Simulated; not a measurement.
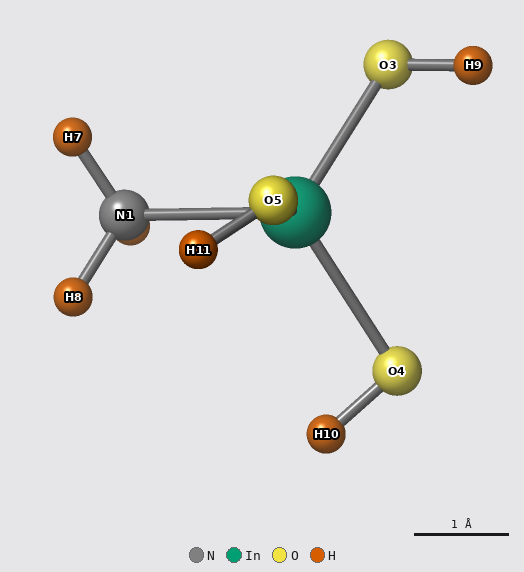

Starting structure of InNH6O3 (coarse preliminary run). The picture is a ball-and-stick view, seen from a free direction.

The start comes from a force field.

Method: RKS PBE-D4/def2-SVP.

Input
```yaml
crystal:
  periodic: [false, false, false]
  atoms:
    - {symbol: N, position_ang: [-1.393200, 0.512300, 0.370500]}
    - {symbol: In, position_ang: [0.489100, -0.206300, 0.063900]}
    - {symbol: O, position_ang: [1.323200, -0.548900, 1.835500]}
    - {symbol: O, position_ang: [1.662900, 1.145700, -0.967100]}
    - {symbol: O, position_ang: [0.386600, -1.929900, -0.993300]}
    - {symbol: H, position_ang: [-1.396600, 1.465900, 0.897100]}
    - {symbol: H, position_ang: [-1.992700, -0.129300, 0.894100]}
    - {symbol: H, position_ang: [-1.857800, 0.758300, -0.570000]}
    - {symbol: H, position_ang: [2.257400, -0.886500, 1.667100]}
    - {symbol: H, position_ang: [0.951800, 1.537400, -1.581200]}
    - {symbol: H, position_ang: [-0.365300, -1.775800, -1.596100]}
basis:
  gaussian: {orbitals: def2-SVP}
hamiltonian: {xc: pbe, dispersion: d4}
relax: {f_tol: 0.03, max_steps: 200}
```

Run as
```bash
dft run in.yaml --threads 4 --pin off --events-out ev --progress --plain --max-ram 10444MiB
```

### Where does the relaxation end?

The atom that moves furthest after the best rigid fit is O5 (1.02 Å). By element the largest moves are O 1.02 Å, H 0.93 Å, In 0.30 Å, N 0.15 Å. Some distances before and after: N1–In2 2.038 → 2.337 Å, N1–H6 1.089 → 1.027 Å, In2–O3 1.988 → 2.043 Å, N1–H8 1.077 → 1.029 Å. Bond angles that change, for instance: N1–In2–O5 109.4° → 89.2°, N1–In2–O3 108.3° → 94.0°, O4–In2–O5 109.0° → 120.2°. Among other motions, groups turn about N1–In2 by about 60°. The energy falls by 129.6 kJ/mol in 14 accepted moves (15 points after the start). Largest force component: 4 eV/Å at the start, 0.012 eV/Å at the end. The line search rejected the trial step at point 11 of the run, counted from 0. Cost: 12 s on 4 threads of Intel Xeon 6975P-C (shared host).

History of the run:

```tsv
step	E − E(0), kJ/mol	largest force component, eV/Å	note
0	0.00	3.9816	
1	-80.78	1.3852	
2	-92.09	1.7864	
3	-110.77	0.2232	
4	-113.67	0.9914	
5	-117.47	0.2452	
6	-119.75	0.1764	
7	-119.91	0.7832	
8	-123.61	0.2260	
9	-126.79	0.1714	
10	-128.86	0.0625	
11	-128.79	0.1802	rejected
12	-129.12	0.0311	
13	-129.37	0.1470	
14	-129.43	0.0638	
15	-129.58	0.0123
```

The structure at the end:

```xyz
11

N    -1.4441    0.5637    0.5013
In    0.6475   -0.2153   -0.1902
O     1.1236   -0.9902    1.6387
O     1.5338    1.5279   -0.7774
O    -0.2853   -1.4123   -1.5653
H    -1.6007    1.5697    0.3638
H    -1.5718    0.3392    1.4967
H    -2.1345    0.0358   -0.0496
H     2.0069   -0.6608    1.8925
H     1.6665    1.4833   -1.7441
H     0.1237   -2.2982   -1.5459
```

The end point in the same view:

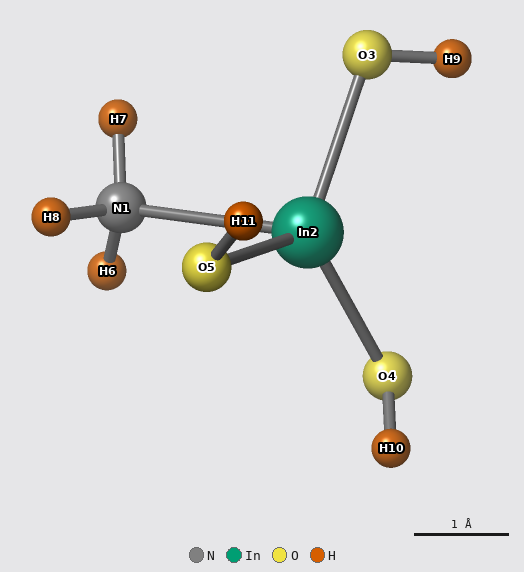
